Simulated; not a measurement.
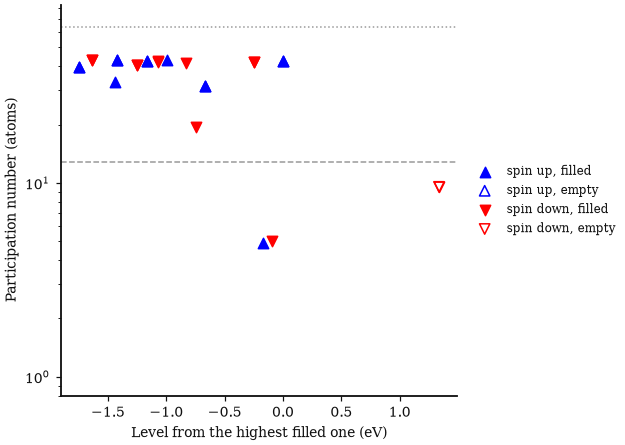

Levels near the gap of a 64-atom cell against the number of atoms over which each spreads (dotted: all atoms; dashed: a fifth of them). Host BN with Mg on a site of B.

System: B$_{31}$MgN$_{32}$ (defect cell), 64 atoms in the cell, cell charge +1 e.

Method: DFT, HSE06, PAW, plane waves, one k point, (0.25, 0.25, 0.25), Fermi-Dirac smearing of 0.01 eV.

Which of these levels are localised (under the dashed line)?

4 of the 26 levels shown spread over less than a fifth of the cell: −0.17 eV (spin up, filled, over about 5 atoms, mostly N), −0.10 eV (spin down, filled, over about 5 atoms, mostly N), 1.34 eV (spin down, empty, over about 10 atoms, mostly N) and 1.34 eV (spin down, empty, over about 9 atoms, mostly N).

What is the spin state?

The cell's moment is 2.0 μB.

One k point in a finite cell, so levels carry errors of tenths of an eV.

A run of the HSE06 single point behind this (64 atoms in its input) took 8.9 s of wall time on one NVIDIA GB200 GPU, with 8 threads of Arm Neoverse V2. The host was shared, so the time is rough. The program was a development build.
